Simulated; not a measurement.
## Geometry relaxation, with input and output: LuNi₂Si₂ (part 1 of 2)

LuNi₂Si₂ (I4/mmm, 5 atoms in the cell), computed with DFT PBE + D3(BJ), scalar-relativistic, plane waves, PAW, spin-polarised.

It belongs to a series of runs on one base structure; here: volume 14.093 Å³/atom. Figures and captions count atoms from 1; the log counts them from 0 in places.

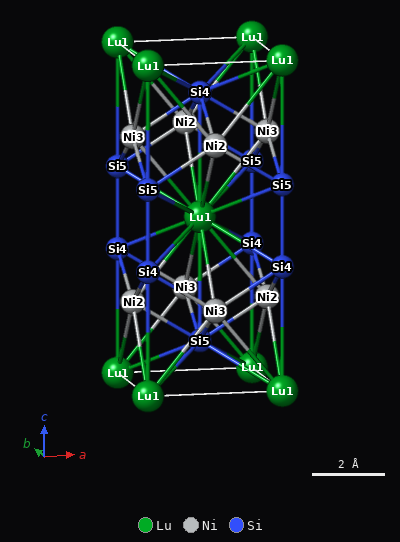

Fig. 1: The starting structure (ball-and-stick view of the cell 2 times as large as that of the calculation, set on its symmetry axes, seen slightly off an axis; atoms are numbered from 1 in the order of the input). An atom can appear more than once, as a periodic image.

Input:
```yaml
crystal:
  lattice:
    - [-1.933971515, 1.933971515, 4.7100209587]
    - [1.933971515, -1.933971515, 4.7100209587]
    - [1.933971515, 1.933971515, -4.7100209587]
  atoms:
    - { symbol: Lu, position: [0.0, 0.0, 0.0] }
    - { symbol: Ni, position: [0.75, 0.25, 0.5], spin: 0.05 }
    - { symbol: Ni, position: [0.25, 0.75, 0.5], spin: -0.05 }
    - { symbol: Si, position: [0.3755430376, 0.3755430376, 0.0] }
    - { symbol: Si, position: [0.6244569624, 0.6244569624, 0.0] }
basis:
  ecutwfc: 420
  ecutrho_ratio: 4
kpoints:
  mp_grid: { grid: [8, 8, 8] }
hamiltonian:
  xc: pbe
  dispersion: d3bj
scf:
  occupations: { method: gaussian, width: 0.05 }
output:
  forces: true
  stress: true
  eigenvalues: true
  populations: true
magnetization:
  spin_polarized: true
relax:
  f_tol: 0.01
  max_steps: 40
  cell: { stress_tol: 0.1, fix: [volume] }
```

Run on 8 threads of AMD EPYC (Zen 3), 189 GiB of memory available, shared host.

Launch command:
```bash
dft run input.yaml --threads 8 --pin off --max-ram 12288MiB --backend cpu --events-out ev --progress --plain --runs-dir out
```

What the program printed:
```
Lu: projections on atomic orbitals take those of the free atom [Kr 4d10] 4f14 5s2 5p6 5d1 6s2, of charge +0.00 (hamiltonian.pseudopotentials.projection_atoms); the dataset's partial waves leave at most 5.1e-5 of an orbital's norm unspanned inside its sphere
Engine: dft, x86_64-unknown-linux-gnu
Pseudopotentials: kind: paw
Pseudopotential: Lu, paw, valence charge 25, recommended cutoff 420 eV (normal), Lu.paw
Pseudopotential: Ni, paw, valence charge 18, recommended cutoff 420 eV (normal), Ni.paw
Pseudopotential: Si, paw, valence charge 4, recommended cutoff 420 eV (normal), Si.paw
Functional definition: PBE
  parameter kappa = 0.804
  parameter beta = 0.06672455060314922
  exchange = pbe_x(kappa = kappa, mu = beta*pi^2/3)
  correlation = pbe_c(beta = beta)
Crystal: 5 atoms, lattice volume = 70.467 Å³
Basis set: ecut = 420 eV, 1371 PW (Γ), exchange–correlation on 80×80×80 points (8 copies of the dense FFT grid, shifted against one another)
Bands: 42, of which v1, the nominal top of the filled ones, is band 35 counted from 1 (34 counted from 0)
Symmetry: 8 space group operations
Space group: I-4m2 (ITA 119), of the structure as read, at distance tolerance 4.1e-5 Å
Magnetic group: BNS 139.538 (UNI 1198), of the structure as read, at distance tolerance 4.1e-5 Å
k-points: 59 of 512 (time reversal used)
Non-local potential: Lu, projectors of the file, l = 0: 3, l = 1: 2, l = 2: 2, l = 3: 3
Non-local potential: Ni, projectors of the file, l = 0: 3, l = 1: 2, l = 2: 3, l = 3: 1
Non-local potential: Si, projectors of the file, l = 0: 2, l = 1: 2, l = 2: 2
PAW form: soft (Blöchl's): semilocal exchange-correlation on the pseudo side does not see the compensation charge
PAW one-centre angular grid: Lu, 590 points (default); XC on 64 Gauss nodes
PAW one-centre angular grid: Ni, 590 points (default); XC on 64 Gauss nodes
PAW one-centre angular grid: Si, 110 points (default); XC on 64 Gauss nodes
Initial density: superposition of atomic densities (chi_scale 0.1, normalization cell, long waves kept (reshape's long-wave potential 0.00 eV rms))
Starting moments: Σ|m| = 0.1 μB on 2 of 5 sites
Starting magnetic order: antiferromagnet; an inversion exchanges its spin sublattices: spin-degenerate at every k-point
Initial wavefunctions: pseudopotential atomic-orbital guess
Functional: x = pbe(κ = 0.804, μ = 0.2195149727645171), c = pbe(β = 0.06672455060314922)
SCF iter   1: F=—  HF=-27691.909802 eV  |F-HF|=—  |Δ(HF+E_count)|=         —  Δρ=9.05e-2 (↑9.05e-2 ↓9.05e-2)  dr2=1.78e1  dr2_m=1.33e-3  M=0.000 μB ∫|m|=0.085 μB  β_m=0.30  ethr=3.10e-3  ⟨swp⟩=6.6  Hψ=22919  notcnv=0  defer=6
Mixer restart at iter 1: flushing history
preconditioner: auto → Kerker (q_TF=auto, 2.719 Å⁻¹)  [metal: Δε(μ)=0.001 eV  Ē_g=10.159 eV  σ=0.050 eV  W_gap=0.02  n_scr=32 (ndim 8)  ℏωp=31.6 eV  f_vac=0.000  D(μ)=6.34/eV (n_scr^D=78)]
spin=Collinear: Kerker preconditioning applied to the charge; magnetization (m = ρ↑ − ρ↓) channel mixes plain (no charge-response kernel on spin).
SCF iter   2: F=—  HF=-27686.291966 eV  |F-HF|=—  |Δ(HF+E_count)|=    5.62e0  Δρ=2.47e-2 (↑2.47e-2 ↓2.45e-2)  dr2=7.12e-1  dr2_m=8.46e-4  M=0.004 μB ∫|m|=0.065 μB  β_m=0.27  ethr=3.10e-3  ⟨swp⟩=4.2  Hψ=12965  notcnv=0  defer=230
SCF iter   3: F=—  HF=-27687.303587 eV  |F-HF|=—  |Δ(HF+E_count)|=    1.01e0  Δρ=1.25e-2 (↑1.25e-2 ↓1.25e-2)  dr2=2.18e-1  dr2_m=9.24e-4  M=0.001 μB ∫|m|=0.058 μB  β_m=0.59  ethr=1.03e-3  ⟨swp⟩=3.0  Hψ=11110  notcnv=0  defer=238
SCF iter   4: F=—  HF=-27689.343776 eV  |F-HF|=—  |Δ(HF+E_count)|=         —  Δρ=2.43e-2 (↑2.43e-2 ↓2.43e-2)  dr2=1.37e0  dr2_m=2.66e-3  M=-0.000 μB ∫|m|=0.012 μB  β_m=0.59  ethr=3.16e-4  ⟨swp⟩=3.1  Hψ=10441  notcnv=0  defer=238
Mixer restart at iter 4: flushing history
SCF iter   5: F=—  HF=-27690.033965 eV  |F-HF|=—  |Δ(HF+E_count)|=   6.90e-1  Δρ=1.52e-2 (↑1.52e-2 ↓1.52e-2)  dr2=2.68e-1  dr2_m=6.68e-4  M=-0.000 μB ∫|m|=0.008 μB  β_m=0.49  ethr=3.16e-4  ⟨swp⟩=4.3  Hψ=13829  notcnv=0  defer=238
SCF iter   6: F=—  HF=-27689.821825 eV  |F-HF|=—  |Δ(HF+E_count)|=   2.12e-1  Δρ=1.11e-2 (↑1.11e-2 ↓1.11e-2)  dr2=3.94e-1  dr2_m=4.22e-4  M=-0.000 μB ∫|m|=0.006 μB  β_m=0.56  ethr=3.16e-4  ⟨swp⟩=3.8  Hψ=12104  notcnv=0  defer=244
SCF iter   7: F=—  HF=-27689.859464 eV  |F-HF|=—  |Δ(HF+E_count)|=   3.76e-2  Δρ=1.92e-3 (↑1.90e-3 ↓1.92e-3)  dr2=1.15e-2  dr2_m=5.26e-5  M=-0.000 μB ∫|m|=0.002 μB  β_m=0.78  ethr=3.16e-4  ⟨swp⟩=3.7  Hψ=9353  notcnv=0  defer=244
SCF iter   8: F=—  HF=-27689.858694 eV  |F-HF|=—  |Δ(HF+E_count)|=   7.70e-4  Δρ=1.51e-3 (↑1.51e-3 ↓1.50e-3)  dr2=1.26e-2  dr2_m=3.85e-6  M=-0.000 μB ∫|m|=0.001 μB  β_m=0.78  ethr=1.67e-5  ⟨swp⟩=2.1  Hψ=10432  notcnv=0  defer=234
SCF iter   9: F=—  HF=-27689.858149 eV  |F-HF|=—  |Δ(HF+E_count)|=   5.45e-4  Δρ=2.05e-3 (↑2.04e-3 ↓2.05e-3)  dr2=1.21e-2  dr2_m=1.19e-7  M=-0.000 μB ∫|m|=0.000 μB  β_m=0.60  ethr=1.67e-5  ⟨swp⟩=2.6  Hψ=9073  notcnv=0  defer=240
SCF iter  10: F=—  HF=-27689.855655 eV  |F-HF|=—  |Δ(HF+E_count)|=   2.49e-3  Δρ=3.41e-4 (↑3.40e-4 ↓3.41e-4)  dr2=2.60e-4  dr2_m=4.07e-7  M=0.000 μB ∫|m|=0.000 μB  β_m=0.80  ethr=1.67e-5  ⟨swp⟩=2.0  Hψ=7325  notcnv=0  defer=242
SCF iter  11: F=—  HF=-27689.855714 eV  |F-HF|=—  |Δ(HF+E_count)|=   5.88e-5  Δρ=2.60e-4 (↑2.60e-4 ↓2.52e-4)  dr2=1.38e-4  dr2_m=3.12e-8  M=0.000 μB ∫|m|=0.000 μB  β_m=0.76  ethr=3.77e-7  ⟨swp⟩=2.2  Hψ=8976  notcnv=0  defer=242
SCF iter  12: F=—  HF=-27689.855718 eV  |F-HF|=—  |Δ(HF+E_count)|=   4.79e-6  Δρ=1.66e-4 (↑1.66e-4 ↓1.65e-4)  dr2=5.63e-5  dr2_m=4.14e-9  M=0.000 μB ∫|m|=0.000 μB  β_m=0.62  ethr=2.01e-7  ⟨swp⟩=2.0  Hψ=6448  notcnv=0  defer=242
SCF iter  13: F=—  HF=-27689.855712 eV  |F-HF|=—  |Δ(HF+E_count)|=   6.87e-6  Δρ=1.56e-5 (↑1.56e-5 ↓1.43e-5)  dr2=6.95e-7  dr2_m=1.28e-9  M=0.000 μB ∫|m|=0.000 μB  β_m=0.71  ethr=8.16e-8  ⟨swp⟩=2.0  Hψ=6756  notcnv=0  defer=242
SCF iter  14: F=—  HF=-27689.855712 eV  |F-HF|=—  |Δ(HF+E_count)|=   3.18e-8  Δρ=1.07e-5 (↑1.07e-5 ↓9.84e-6)  dr2=2.30e-7  dr2_m=1.65e-10  M=0.000 μB ∫|m|=0.000 μB  β_m=0.73  ethr=1.01e-9  ⟨swp⟩=2.9  Hψ=10501  notcnv=0  defer=242
SCF iter  15: F=—  HF=-27689.855712 eV  |F-HF|=—  |Δ(HF+E_count)|=   1.03e-8  Δρ=3.12e-6 (↑2.90e-6 ↓3.12e-6)  dr2=1.59e-8  dr2_m=1.50e-11  M=0.000 μB ∫|m|=0.000 μB  β_m=0.87  ethr=3.34e-10  ⟨swp⟩=2.0  Hψ=8317  notcnv=0  defer=242
SCF iter  16: F=—  HF=-27689.855712 eV  |F-HF|=—  |Δ(HF+E_count)|=   1.49e-8  Δρ=6.61e-6 (↑6.60e-6 ↓6.61e-6)  dr2=1.01e-7  dr2_m=1.82e-12  M=0.000 μB ∫|m|=0.000 μB  β_m=0.87  ethr=2.30e-11  ⟨swp⟩=2.7  Hψ=8996  notcnv=0  defer=242
SCF iter  17: F=-27689.855712 eV  HF=-27689.855712 eV  |F-HF|=1.50e-9  |Δ(HF+E_count)|=   9.68e-9  Δρ=6.11e-7 (↑6.05e-7 ↓6.11e-7)  dr2=8.32e-10  dr2_m=1.01e-13  M=0.000 μB ∫|m|=0.000 μB  ethr=2.30e-11  ⟨swp⟩=10.6  Hψ=26159  notcnv=0
WARN: the starting moments were not kept: the SCF closed with an absolute magnetisation of 5.6e-7 μB, where they sum to 0.1 μB in size (2 sites). That is at most 0.1 of that sum. Measured as dr2_m measures the in/out step, that magnetisation stands 1.7e-13 eV from none, at or under the dr2_threshold of 1.0e-7 eV: it is no larger than a step whose dr2_m would equal this threshold. The system may hold no moment; this SCF shows only that its start led to no more than that. To try another start: raise the starting moments (crystal.atoms[].spin, magnetization.per_species, magnetization.initial_magnetization, or on a non-collinear deck that types none of these the spinor_matrix: blocks that start its atoms; where the total moment is fixed, keep their sum and leave initial_magnetization as it is; typed ones take the place of any that the run laid by itself, positive ones on a crystal's lanthanoids without a Hubbard term where scf.initial_density.shell_occupations: [] is typed) or, if the notice of its spin-set hold's release reads "site moments contracting" or "site moments show no strong build", lengthen the hold (scf.mixing.spin_hold: { on: { confirm: 4 } }). Each may lead to a state that holds a moment. A second SCF, from the converged charge density, with the starting moments and any scf.initial_density.shell_occupations laid on it anew, would have followed, and was not run: the deck does not ask for one (magnetization.retry_lost_moments is false, the default). To let it run, set magnetization.retry_lost_moments: true and run the deck again, where that key's refused combinations let it; where memory then withholds it, that run's warning says so.
SCF 1 converged in 17 iterations: F = -27689.855712 eV  dr2 = 8.32e-10
  greatest PAW one-centre occupation: 1.000 electrons in one spin orbital (limit 2), on the Ni atom at site 2 (counted from 0), in its partial waves of l = 1
relax step   1: F+E_penalty+E_count = -27689.85571160 eV  Δ(F+E_penalty+E_count) = +0.000e0 eV  max|allowed force component| = 8.903e-2 eV/Å  Δτ_max = 0.0000 Å  P = -0.051 GPa  Ω = 70.467 Å³  fix = [volume]  reactions: volume -0.051 GPa  (17 SCF iters, dr2 threshold 1.00e-7 eV, accepted)
Initial density: handed on by an earlier stage of this run
Starting moments: Σ|m| = 0.1 μB on 2 of 5 sites; this step starts from the density that it was given
Initial wavefunctions: those handed on with the density
iter 1 solved again at ethr=1.76e-7 eV; its pass at ethr=3.10e-3 eV (dr2=1.21e-4 eV) is discarded
SCF iter   1: F=—  HF=-27689.856179 eV  |F-HF|=—  |Δ(HF+E_count)|=         —  Δρ=1.49e-4 (↑1.49e-4 ↓1.49e-4)  dr2=1.07e-4  dr2_m=1.40e-8  M=0.000 μB ∫|m|=0.000 μB  β_m=0.65  ethr=1.76e-7  ⟨swp⟩=3.0  Hψ=27346  notcnv=0
preconditioner: auto → Kerker (q_TF=auto, 2.410 Å⁻¹)  [metal: Δε(μ)=0.016 eV  Ē_g=10.134 eV  σ=0.050 eV  W_gap=0.18  n_scr=14 (ndim 8)  ℏωp=31.6 eV  f_vac=0.000  D(μ)=3.38/eV (n_scr^D=32)]
spin=Collinear: Kerker preconditioning applied to the charge; magnetization (m = ρ↑ − ρ↓) channel mixes plain (no charge-response kernel on spin).
SCF iter   2: F=—  HF=-27689.856164 eV  |F-HF|=—  |Δ(HF+E_count)|=   1.49e-5  Δρ=1.06e-4 (↑1.06e-4 ↓1.06e-4)  dr2=6.03e-5  dr2_m=2.13e-9  M=0.000 μB ∫|m|=0.000 μB  β_m=0.61  ethr=1.55e-7  ⟨swp⟩=2.4  Hψ=7307  notcnv=0
SCF iter   3: F=—  HF=-27689.856168 eV  |F-HF|=—  |Δ(HF+E_count)|=   3.60e-6  Δρ=7.21e-5 (↑7.19e-5 ↓7.21e-5)  dr2=1.62e-5  dr2_m=4.63e-10  M=0.000 μB ∫|m|=0.000 μB  β_m=0.60  ethr=8.73e-8  ⟨swp⟩=2.0  Hψ=7363  notcnv=0
SCF iter   4: F=—  HF=-27689.856162 eV  |F-HF|=—  |Δ(HF+E_count)|=   5.15e-6  Δρ=3.41e-5 (↑3.40e-5 ↓3.41e-5)  dr2=3.87e-6  dr2_m=1.20e-10  M=-0.000 μB ∫|m|=0.000 μB  β_m=0.66  ethr=2.35e-8  ⟨swp⟩=2.0  Hψ=8745  notcnv=0
SCF iter   5: F=—  HF=-27689.856161 eV  |F-HF|=—  |Δ(HF+E_count)|=   8.86e-7  Δρ=1.05e-5 (↑1.05e-5 ↓1.05e-5)  dr2=1.85e-7  dr2_m=8.46e-12  M=-0.000 μB ∫|m|=0.000 μB  β_m=0.54  ethr=5.61e-9  ⟨swp⟩=2.3  Hψ=8920  notcnv=0
SCF iter   6: F=—  HF=-27689.856161 eV  |F-HF|=—  |Δ(HF+E_count)|=   1.68e-7  Δρ=9.59e-6 (↑9.59e-6 ↓9.55e-6)  dr2=1.30e-7  dr2_m=2.28e-12  M=-0.000 μB ∫|m|=0.000 μB  β_m=0.72  ethr=2.68e-10  ⟨swp⟩=3.0  Hψ=10219  notcnv=0
SCF iter   7: F=—  HF=-27689.856162 eV  |F-HF|=—  |Δ(HF+E_count)|=   1.77e-7  Δρ=3.13e-6 (↑3.13e-6 ↓3.11e-6)  dr2=2.41e-8  dr2_m=3.83e-13  M=-0.000 μB ∫|m|=0.000 μB  β_m=0.84  ethr=1.89e-10  ⟨swp⟩=2.2  Hψ=8293  notcnv=0
SCF iter   8: F=-27689.856161 eV  HF=-27689.856162 eV  |F-HF|=1.47e-7  |Δ(HF+E_count)|=   7.28e-8  Δρ=7.90e-6 (↑7.90e-6 ↓7.89e-6)  dr2=1.58e-7  dr2_m=1.94e-14  M=-0.000 μB ∫|m|=0.000 μB  ethr=3.49e-11  ⟨swp⟩=4.3  Hψ=23872  notcnv=0
the starting moments were not kept: the SCF closed with an absolute magnetisation of 9.5e-8 μB, where they sum to 0.1 μB in size (2 sites). That is at most 0.1 of that sum. Measured as dr2_m measures the in/out step, that magnetisation stands 7.6e-15 eV from none, at or under the dr2_threshold of 5.0e-7 eV: it is no larger than a step whose dr2_m would equal this threshold.
SCF 2 converged in 8 iterations: F = -27689.856161 eV  dr2 = 1.58e-7
  greatest PAW one-centre occupation: 1.000 electrons in one spin orbital (limit 2), on the Ni atom at site 1 (counted from 0), in its partial waves of l = 1
relax step   2: F+E_penalty+E_count = -27689.85616143 eV  Δ(F+E_penalty+E_count) = -4.498e-4 eV  max|allowed force component| = 5.080e-2 eV/Å  Δτ_max = 0.0030 Å  P = -0.103 GPa  Ω = 70.467 Å³  energy of the carried Pulay correction = +8.414e-18 eV  fix = [volume]  reactions: volume -0.103 GPa  (8 SCF iters, dr2 threshold 4.95e-7 eV, accepted)
iter 1 solved again at ethr=1.41e-7 eV; its pass at ethr=3.10e-3 eV (dr2=9.75e-5 eV) is discarded
```

Time and hardware: the run behind this (5 atoms in its input) took 65 s on 8 threads of AMD EPYC (Zen 3). The machine was shared, and the program was a development build.
